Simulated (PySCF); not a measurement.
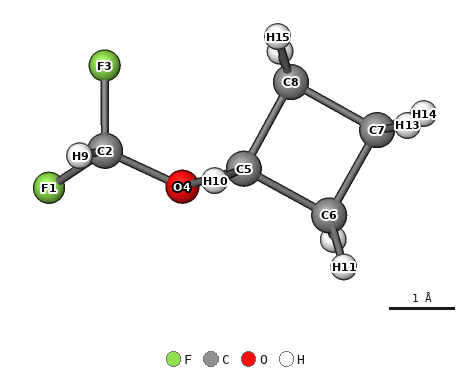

Fig. 1: The input geometry (ball-and-stick view, seen at a tilt; atoms are numbered from 1 in the order of the input). Bond lengths as drawn: C–C 1.53 to 1.54 Å, C–F 1.34 to 1.37 Å, C–H 1.09 to 1.11 Å and C–O 1.34 to 1.42 Å.

**Run report: C$_{5}$H$_{8}$F$_{2}$O, spin–spin coupling calculation**

System: C$_{5}$H$_{8}$F$_{2}$O.
Method: PBE0/pcseg-1 indirect spin-spin coupling, non-relativistic, gas phase (PySCF 2.14.0).

The geometry comes from this level: GFN2-xTB. Figures and captions count atoms from 1; the log counts them from 0 in places.

**Input file**
```
{"job": {"kind": "j", "xc": "PBE0", "basis": "pcseg-1"}, "charge": 0, "multiplicity": 1}
F      3.469693    -0.136314    -0.517033
C      2.322352     0.411844    -0.094410
F      2.425773     0.482413     1.264956
O      1.301675    -0.362853    -0.487023
C      0.011707     0.232273    -0.386350
C     -1.099161    -0.678877    -0.918498
C     -1.893474    -0.442724     0.376764
C     -0.652712     0.216048     1.001116
H      2.273608     1.459525    -0.457904
H      0.039157     1.227550    -0.847614
H     -1.569309    -0.363095    -1.845859
H     -0.741315    -1.699344    -1.020720
H     -2.719606     0.251770     0.244405
H     -2.256178    -1.335941     0.878061
H     -0.796802     1.186189     1.470356
H     -0.123007    -0.439521     1.687389
```

The first line tells a small driver script what to run in PySCF; the rest is the geometry in Å.

Machine: 1 CPU thread, shared host.

Launched with:
```bash
OMP_NUM_THREADS=1 python <driver script> task.json out
```

**The program's output**
```
coarse grid: 13648 points
cycle   1  E = -469.4450268081  dE =  1.229e+00  |g| = 7.866e-01  |ddm| = 3.903e+00
cycle   2  E = -469.3552864783  dE =  8.974e-02  |g| = 1.088e+00  |ddm| = 1.201e+00
cycle   3  E = -469.5607047748  dE = -2.054e-01  |g| = 4.684e-02  |ddm| = 6.986e-01
cycle   4  E = -469.5609577171  dE = -2.529e-04  |g| = 2.906e-02  |ddm| = 6.075e-02
cycle   5  E = -469.5611480180  dE = -1.903e-04  |g| = 6.002e-03  |ddm| = 2.946e-02
cycle   6  E = -469.5611539197  dE = -5.902e-06  |g| = 2.687e-03  |ddm| = 5.797e-03
final grid: 133432 points
cycle   7  E = -469.6329172123  dE = -3.320e-05  |g| = 1.254e-02  |ddm| = 3.032e-02
cycle   8  E = -469.6328837321  dE =  3.348e-05  |g| = 1.834e-02  |ddm| = 2.224e-02
cycle   9  E = -469.6329492840  dE = -6.555e-05  |g| = 1.188e-03  |ddm| = 1.333e-02
cycle  10  E = -469.6329495853  dE = -3.012e-07  |g| = 2.900e-04  |ddm| = 1.313e-03
cycle  11  E = -469.6329496000  dE = -1.469e-08  |g| = 8.674e-05  |ddm| = 2.806e-04
cycle  12  E = -469.6329496012  dE = -1.206e-09  |g| = 2.005e-05  |ddm| = 7.422e-05
cycle  13  E = -469.6329496012  dE = -6.821e-11  |g| = 6.337e-06  |ddm| = 1.993e-05
```

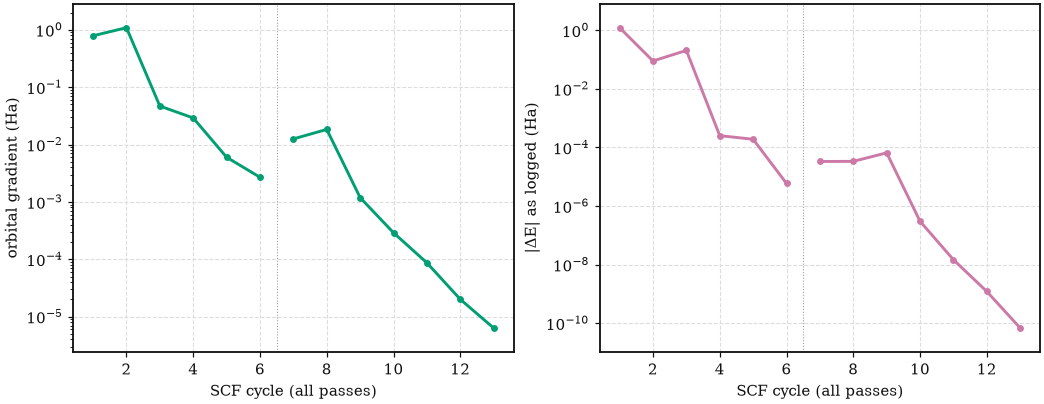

Fig. 2: Convergence of the self-consistent field: orbital gradient and size of the energy change against the SCF cycle. The dotted line marks the change from a coarse to the final integration grid. The first 6 cycles use a coarse grid, the final grid takes over at cycle 7, and the field converges after 13 cycles in all.

```
converged SCF energy = -469.6329496012

Indirect spin-spin couplings (Hz)
  i      j    bonds     total        FC       PSO       DSO        SD
  0 F    1 C    1   -215.967  -203.130   -22.735     1.292     8.606
  0 F    2 F    2    215.388   132.875    22.962    -0.304    59.854
  0 F    3 O    2    -44.416   -48.984     5.502    -0.031    -0.903
  0 F    4 C    3      4.732     6.469    -2.128    -0.360     0.750
  0 F    5 C    4     -0.860    -0.604    -0.120    -0.219     0.083
  0 F    6 C    5      1.131     1.189     0.170    -0.249     0.022
  0 F    8 H    2     64.073    68.469    -0.561    -0.702    -3.133
  0 F    9 H    4     -1.037    -0.776     0.729    -1.049     0.059
  0 F   12 H    6     -0.158     0.125     0.678    -0.997     0.036
  0 F   13 H    6      0.249     0.524     0.545    -0.822     0.003
  0 F   14 H    5     -0.420     0.211     0.489    -1.105    -0.014
  0 F   15 H    5      0.516     0.971     0.399    -0.766    -0.089
  1 C    2 F    1   -254.074  -246.338   -18.811     1.315     9.760
  1 C    3 O    1      8.358     4.009     4.568    -0.219         -
  1 C    4 C    2     -0.157    -0.002    -0.215     0.060         -
  1 C    5 C    3      5.548     5.583     0.022    -0.057         -
  1 C    7 C    3      0.366     0.367    -0.025     0.024         -
  1 C    8 H    1    210.594   209.606    -0.753     1.741         -
  1 C    9 H    3      2.823     2.767    -0.281     0.338         -
  1 C   11 H    4     -0.377    -0.346     0.181    -0.211         -
  2 F    3 O    2    -27.856   -19.003    -3.289     0.000    -5.565
  2 F    4 C    3     -1.617    -1.897     0.354     0.035    -0.109
  2 F    5 C    4      0.899     0.913     0.230    -0.219    -0.026
  2 F    6 C    5      0.485     0.719    -0.095    -0.147     0.009
  2 F    7 C    4     -0.994    -1.068     0.036     0.200    -0.161
  2 F    8 H    2     93.639    99.076    -1.668    -0.423    -3.347
  2 F    9 H    4      2.763     2.522     1.006    -0.442    -0.323
  2 F   10 H    5     -0.471    -0.190     0.835    -1.111    -0.005
  2 F   11 H    5     -0.367    -0.148     0.470    -0.715     0.027
  2 F   13 H    6     -0.294    -0.079     0.326    -0.526    -0.014
  2 F   14 H    5      1.538     1.309    -0.289     0.448     0.070
  2 F   15 H    5      2.217     2.082    -1.433     1.473     0.096
  3 O    4 C    1     16.247    17.023    -0.589    -0.186         -
  3 O    5 C    2     -8.326    -8.261    -0.035    -0.030         -
  3 O    6 C    3     -2.973    -3.086     0.091     0.021         -
  3 O    7 C    2     -1.747    -1.716    -0.012    -0.019         -
  3 O    8 H    2     -4.024    -4.435     0.340     0.071         -
  3 O    9 H    2     -1.869    -1.433    -0.430    -0.006         -
  3 O   10 H    3     -2.087    -2.085    -0.091     0.090         -
  3 O   11 H    3     -4.108    -3.893    -0.004    -0.210         -
  3 O   12 H    4     -0.367    -0.470    -0.077     0.180         -
  3 O   13 H    4     -0.535    -0.586    -0.042     0.092         -
  3 O   14 H    3     -0.774    -0.809    -0.099     0.134         -
  3 O   15 H    3     -2.844    -2.729     0.036    -0.151         -
  4 C    5 C    1     48.061    47.462     0.321     0.278         -
  4 C    6 C    2     -5.515    -5.481    -0.112     0.078         -
  4 C    7 C    1     44.937    44.256     0.397     0.285         -
  4 C    8 H    3      3.120     3.078    -0.208     0.249         -
  4 C    9 H    1    152.252   151.344    -0.409     1.318         -
  4 C   10 H    2     -1.893    -2.012     0.171    -0.052         -
  4 C   11 H    2     -5.343    -5.640     0.267     0.030         -
  4 C   12 H    3      1.160     1.176     0.125    -0.142         -
  4 C   13 H    3      9.986    10.201     0.143    -0.358         -
  4 C   14 H    2     -1.765    -1.895     0.153    -0.023         -
  4 C   15 H    2     -4.918    -5.227     0.248     0.061         -
  5 C    6 C    1     41.851    40.652     0.982     0.217         -
  5 C    7 C    2     -6.710    -6.655    -0.104     0.050         -
  5 C    8 H    4     -0.206    -0.162     0.168    -0.212         -
  5 C    9 H    2     -2.658    -2.760     0.183    -0.082         -
  5 C   10 H    1    146.811   145.503     0.417     0.891         -
  5 C   11 H    1    149.711   148.407     0.351     0.952         -
  5 C   12 H    2     -3.383    -3.585     0.357    -0.156         -
  5 C   13 H    2     -2.683    -2.863     0.374    -0.194         -
  5 C   14 H    3      7.214     7.413     0.236    -0.435         -
  5 C   15 H    3      0.660     0.755     0.111    -0.206         -
  6 C    7 C    1     41.759    40.608     0.931     0.221         -
  6 C    9 H    3      1.268     1.309     0.173    -0.215         -
  6 C   10 H    2     -2.226    -2.407     0.402    -0.221         -
  6 C   11 H    2     -3.985    -4.238     0.402    -0.149         -
  6 C   12 H    1    144.485   143.081     0.552     0.852         -
  6 C   13 H    1    148.959   147.660     0.461     0.838         -
  6 C   14 H    2     -2.041    -2.224     0.388    -0.205         -
  6 C   15 H    2     -3.974    -4.218     0.367    -0.122         -
  7 C    8 H    4      0.409     0.398     0.049    -0.038         -
  7 C    9 H    2      0.138     0.043     0.144    -0.049         -
  7 C   10 H    3      7.203     7.400     0.241    -0.438         -
  7 C   11 H    3      0.566     0.664     0.114    -0.211         -
  7 C   12 H    2     -3.336    -3.540     0.348    -0.144         -
  7 C   13 H    2     -2.658    -2.833     0.356    -0.181         -
  7 C   14 H    1    144.744   143.392     0.412     0.939         -
  7 C   15 H    1    150.706   149.389     0.304     1.013         -
  8 H    9 H    4      0.720    -0.209    -1.687     2.617         -
  8 H   10 H    5     -0.172    -0.003     0.390    -0.559         -
  8 H   11 H    5     -0.427    -0.048     0.811    -1.189         -
  8 H   12 H    6     -0.197     0.006     0.468    -0.671         -
  8 H   13 H    6     -0.358    -0.005     0.779    -1.132         -
  8 H   15 H    5     -0.313    -0.019     0.550    -0.845         -
  9 H   10 H    3      5.858     5.661    -0.132     0.328         -
  9 H   11 H    3      4.103     4.891     1.516    -2.304         -
  9 H   13 H    4     -1.391    -0.637     1.403    -2.157         -
  9 H   14 H    3      4.973     4.727    -0.197     0.444         -
  9 H   15 H    3      4.005     4.755     1.460    -2.210         -
 10 H   11 H    2    -12.989   -12.531     1.804    -2.262         -
 10 H   12 H    3      6.821     6.722     0.073     0.025         -
 10 H   13 H    3      2.184     2.847     1.305    -1.968         -
 10 H   14 H    4      2.359     2.893     1.038    -1.572         -
 10 H   15 H    4     -1.900    -1.118     1.437    -2.219         -
 11 H   12 H    3      6.594     7.429     1.639    -2.474         -
 11 H   13 H    3      8.089     7.949     0.007     0.134         -
 11 H   14 H    4     -1.918    -1.124     1.446    -2.240         -
 11 H   15 H    4      0.217     0.281     0.095    -0.159         -
 12 H   13 H    2    -11.984   -11.462     1.915    -2.436         -
 12 H   14 H    3      6.856     6.745     0.032     0.079         -
 12 H   15 H    3      6.589     7.397     1.582    -2.390         -
 13 H   14 H    3      2.230     2.881     1.270    -1.922         -
 13 H   15 H    3      8.081     7.905    -0.058     0.233         -
 14 H   15 H    2    -13.263   -12.901     1.647    -2.009         -
```

**Summary**

```json
{"quantity": "outcome", "value": "converged"}
{"quantity": "total energy", "value": "−469.632950 hartree"}
{"quantity": "HOMO", "value": "−8.49 eV"}
{"quantity": "LUMO", "value": "1.06 eV"}
{"quantity": "dipole moment", "value": "3.14 D"}
{"quantity": "wall time", "value": "48 s"}
{"quantity": "peak memory", "value": "0.83 GiB"}
```

Settings chosen away from the usual ones: PBE0/pcseg-1.

Hardware used: one thread of Arm Neoverse N1. The machine was shared with other jobs.
